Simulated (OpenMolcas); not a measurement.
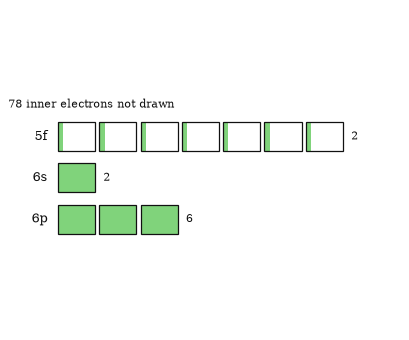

The outer shells of the leading configuration of the lowest level: a box for each of the 2l + 1 orbitals, shaded by the share of the shell that is filled, with the electron count at the right.

## Multiconfigurational calculation: Pa³⁺ (part 1 of 2)

System: Pa³⁺.
Method: state-averaged CASSCF, active space 2 electrons in the shell 5f, basis ANO-RCC-VDZP, DKH2 scalar Hamiltonian, spin-orbit coupling by RASSI with atomic mean-field integrals (OpenMolcas).

## Key numbers

```tsv
quantity	value
outcome	converged
lowest level	5f² ³H₄
first excited level	5f² ³H₅, 4,977 cm⁻¹
energy of the lowest spin-free term	−27176.49477 hartree
energy of the lowest spin-orbit level	−27176.52118 hartree
largest spread among components of a term	0.0 cm⁻¹
hardware	1 CPU thread, shared host
wall time	11 s
```

## Notes

Without dynamic correlation the splittings between terms come out too large, often by 20 to 50 %. Caveats: small basis contracted for the neutral atom, rough for a high charge; only configurations of the active space are included.

## Input file
```
&GATEWAY
Coord
1

Pa 0.0 0.0 0.0
Basis=ANO-RCC-VDZP
Group=XYZ
NoMove
AngMom=0.0 0.0 0.0
AMFI
&SEWARD
&RASSCF
FileOrb=start.orb
Symmetry=1
Spin=3
nActEl=2 0 0
Inactive=21 22
Ras2=0 7
CIRoot=21 21 1
SDav=21
CIMx=300
Iter=120 100
PrWF=0.3
OrbListing=Nothing
MaxOrb=0
Atom
>>> COPY $Project.JobIph JOB001
&RASSCF
FileOrb=start.orb
Symmetry=1
Spin=1
nActEl=2 0 0
Inactive=21 22
Ras2=0 7
CIRoot=28 28 1
SDav=28
CIMx=300
Iter=120 100
PrWF=0.3
OrbListing=Nothing
MaxOrb=0
Atom
>>> COPY $Project.JobIph JOB002
&RASSI
NrOfJobIphs=2 21 28
1 2 3 4 5 6 7 8 9 10 11 12 13 14 15 16 17 18 19 20 21
1 2 3 4 5 6 7 8 9 10 11 12 13 14 15 16 17 18 19 20 21 22 23 24 25 26 27
28
IphNames
JOB001
JOB002
EJob
SpinOrbit
DIPRint=1.0
SOCoupling=1000.0
Subsets=2
MEES
Property=10
'ANGMOM' 1 'ANGMOM' 2 'ANGMOM' 3 'MLTPL  1' 1 'MLTPL  1' 2 'MLTPL  1' 3
'AMFI' 1 'AMFI' 2 'AMFI' 3 'MLTPL  2' 6
SOProperty=3
'ANGMOM' 1 'ANGMOM' 2 'ANGMOM' 3
```

The file start.orb holds starting orbitals from an earlier step. A driver script formed the levels outside the program, from RASSI's spin-orbit matrix and the active-space energies, averaged over the components of each term or state.

Command:
```bash
OMP_NUM_THREADS=1 MOLCAS_MEM=2252 MOLCAS_PROJECT=a pymolcas a.inp > a.log  # once for each step of the input, in one work folder
```

## Output (extracts)
```
--- SEWARD ---
Basis set label: PA.ANO-RCC...8S7P5D3F1G.

      Electronic valence basis set:
      ------------------
      Associated Effective Charge  91.000000 au
      Associated Actual Charge     91.000000 au
      Nuclear Model: Point charge

      Shell  nPrim  nBasis  Cartesian Spherical Contaminant
         s      27       8        X
         p      24       7        X
         d      18       5                 X
         f      14       3                 X
         g       6       1                 X
                  Relativistic Douglas-Kroll-Hess integrals:
                    - DKH order of Hamiltonian: 2
                    - DKH order of Properties : 0
                  Atomic mean-field integrals
--- RASSCF ---
Wave function specifications:
      -----------------------------

      Number of closed shell electrons          86
      Number of electrons in active shells       2
      Max number of holes in RAS1 space          0
      Max nr of electrons in RAS3 space          0
      Number of inactive orbitals               43
      Number of active orbitals                  7
      Number of secondary orbitals              34
      Spin quantum number                      1.0
      State symmetry                             1
Orbital specifications:
      -----------------------

      Symmetry species                           1   2
                                                ag  au
      Frozen orbitals                            0   0
      Inactive orbitals                         21  22
      Active orbitals                            0   7
      RAS1 orbitals                              0   0
      RAS2 orbitals                              0   7
      RAS3 orbitals                              0   0
      Secondary orbitals                        21  13
      Deleted orbitals                           0   0
      Number of basis functions                 42  42
      Number of CSFs                            21
      Number of root(s) required                21
      Iter CI   SX   CI       RASSCF       Energy    max ROT     max BLB   max BLB  Level Ln srch  Step   QN
          iter iter root      energy       change     param      element    value   shift minimum  type update
 Nr of preliminary CI iterations:   1
      Total energies have been shifted. Add               -27000.00 au
        1   1    5    0  -176.46532808    0.00E+00   7.49E-02   21  31 2  7.16E-02*  0.00   0.00    SX    NO
        2   1    5    0  -176.47414206   -8.81E-03*  4.06E-02   17  30 1  2.87E-02*  0.00   0.00    SX    NO
        3   1    5    0  -176.47526793   -1.13E-03*  2.77E-02   16  29 1 -1.72E-02*  0.00   0.00    SX    NO
        4   1    5    0  -176.47583953   -5.72E-04*  1.85E-02   17  30 1  1.20E-02*  0.00   0.00    SX    NO
        5   1    5    0  -176.47606818   -2.29E-04*  7.23E-03   16  29 1 -8.04E-03*  0.00   0.59    LS   YES
        6   1    4    0  -176.47627533   -2.07E-04* -4.35E-04   19  32 1 -1.74E-04*  0.00   1.04    QN   YES
        7   1    3    0  -176.47627572   -3.84E-07*  4.41E-06   20  33 2  2.07E-05   0.00   1.00    QN   YES
        8   1    3    0  -176.47627572   -5.78E-10   6.55E-07   21  23 1  2.81E-06   0.00   1.10    QN   YES
      Convergence after  8 iterations
        9   1    3    0  -176.47627572   -1.09E-11   6.55E-07   19  27 1  1.49E-07   0.00   1.10    QN   YES
      Natural orbitals and occupation numbers for root  1
      sym 2:   0.644268   0.644268   0.281900   0.073832  -0.000000   0.073832   0.281900
      Natural orbitals and occupation numbers for root  2
      sym 2:   0.574285   0.013383   0.013383  -0.000000   0.412332   0.412332   0.574285
      Natural orbitals and occupation numbers for root  3
      sym 2:   0.615258   0.038350   0.000000   0.038350   0.346392   0.346392   0.615258
::    RASSCF root number  1 Total energy: -27176.49476705
::    RASSCF root number  2 Total energy: -27176.49476705
::    RASSCF root number  3 Total energy: -27176.49476705
::    RASSCF root number  4 Total energy: -27176.49476705
::    RASSCF root number  5 Total energy: -27176.49476705
::    RASSCF root number  6 Total energy: -27176.49476705
::    RASSCF root number  7 Total energy: -27176.49476705
::    RASSCF root number  8 Total energy: -27176.49476705
::    RASSCF root number  9 Total energy: -27176.49476705
::    RASSCF root number 10 Total energy: -27176.49476705
::    RASSCF root number 11 Total energy: -27176.49476705
::    RASSCF root number 12 Total energy: -27176.47627572
::    RASSCF root number 13 Total energy: -27176.47627572
::    RASSCF root number 14 Total energy: -27176.47627572
::    RASSCF root number 15 Total energy: -27176.47627572
::    RASSCF root number 16 Total energy: -27176.47627572
::    RASSCF root number 17 Total energy: -27176.47627572
::    RASSCF root number 18 Total energy: -27176.47627572
::    RASSCF root number 19 Total energy: -27176.40847415
::    RASSCF root number 20 Total energy: -27176.40847415
::    RASSCF root number 21 Total energy: -27176.40847415
--- RASSCF ---
Wave function specifications:
      -----------------------------

      Number of closed shell electrons          86
      Number of electrons in active shells       2
      Max number of holes in RAS1 space          0
      Max nr of electrons in RAS3 space          0
      Number of inactive orbitals               43
      Number of active orbitals                  7
      Number of secondary orbitals              34
      Spin quantum number                      0.0
      State symmetry                             1
Orbital specifications:
      -----------------------

      Symmetry species                           1   2
                                                ag  au
      Frozen orbitals                            0   0
      Inactive orbitals                         21  22
      Active orbitals                            0   7
      RAS1 orbitals                              0   0
      RAS2 orbitals                              0   7
      RAS3 orbitals                              0   0
      Secondary orbitals                        21  13
      Deleted orbitals                           0   0
      Number of basis functions                 42  42
      Number of CSFs                            28
      Number of root(s) required                28
      Iter CI   SX   CI       RASSCF       Energy    max ROT     max BLB   max BLB  Level Ln srch  Step   QN
          iter iter root      energy       change     param      element    value   shift minimum  type update
 Nr of preliminary CI iterations:   1
      Total energies have been shifted. Add               -27000.00 au
        1   1    4    0  -176.43166197    0.00E+00  -1.79E-02   29  42 2 -3.32E-03*  0.00   0.00    SX    NO
        2   1    5    0  -176.43193397   -2.72E-04*  6.87E-03   20  33 2 -5.66E-03*  0.00   0.00    SX    NO
        3   1    5    0  -176.43197693   -4.30E-05*  4.88E-03   18  32 1  3.31E-03*  0.00   0.00    SX    NO
        4   1    5    0  -176.43199491   -1.80E-05*  3.23E-03   20  33 2 -2.19E-03*  0.00   0.00    SX    NO
        5   1    4    0  -176.43200316   -8.26E-06*  1.29E-03   18  32 1  1.47E-03*  0.00   0.60    LS   YES
        6   1    3    0  -176.43200987   -6.71E-06*  9.60E-06   18  32 1  2.07E-05   0.00   1.01    QN   YES
        7   1    3    0  -176.43200987   -5.38E-10   7.53E-07   21  22 1  1.79E-06   0.00   1.09    QN   YES
      Convergence after  7 iterations
        8   1    3    0  -176.43200987   -1.09E-11   7.53E-07   21  22 1  2.08E-07   0.00   1.09    QN   YES
      Natural orbitals and occupation numbers for root  1
      sym 2:   0.119424   0.005107   0.025861   0.667805   0.773513   0.000001   0.408289
      Natural orbitals and occupation numbers for root  2
      sym 2:   0.018543   0.230075   0.566874   0.000006   0.038584   0.820872   0.325045
      Natural orbitals and occupation numbers for root  3
      sym 2:   0.027911   0.107168   0.665422   0.886802   0.006426   0.030912   0.275359
::    RASSCF root number  1 Total energy: -27176.47236523
::    RASSCF root number  2 Total energy: -27176.47236523
::    RASSCF root number  3 Total energy: -27176.47236523
::    RASSCF root number  4 Total energy: -27176.47236523
::    RASSCF root number  5 Total energy: -27176.47236523
::    RASSCF root number  6 Total energy: -27176.47236523
::    RASSCF root number  7 Total energy: -27176.47236523
::    RASSCF root number  8 Total energy: -27176.47236523
::    RASSCF root number  9 Total energy: -27176.47236523
::    RASSCF root number 10 Total energy: -27176.42905161
::    RASSCF root number 11 Total energy: -27176.42905161
::    RASSCF root number 12 Total energy: -27176.42905161
::    RASSCF root number 13 Total energy: -27176.42905161
::    RASSCF root number 14 Total energy: -27176.42905161
::    RASSCF root number 15 Total energy: -27176.41534376
::    RASSCF root number 16 Total energy: -27176.41534376
::    RASSCF root number 17 Total energy: -27176.41534376
::    RASSCF root number 18 Total energy: -27176.41534376
::    RASSCF root number 19 Total energy: -27176.41534376
::    RASSCF root number 20 Total energy: -27176.41534376
::    RASSCF root number 21 Total energy: -27176.41534376
::    RASSCF root number 22 Total energy: -27176.41534376
::    RASSCF root number 23 Total energy: -27176.41534376
::    RASSCF root number 24 Total energy: -27176.41534376
::    RASSCF root number 25 Total energy: -27176.41534376
::    RASSCF root number 26 Total energy: -27176.41534376
::    RASSCF root number 27 Total energy: -27176.41534376
::    RASSCF root number 28 Total energy: -27176.30026239
```

(Continued in part 2.)
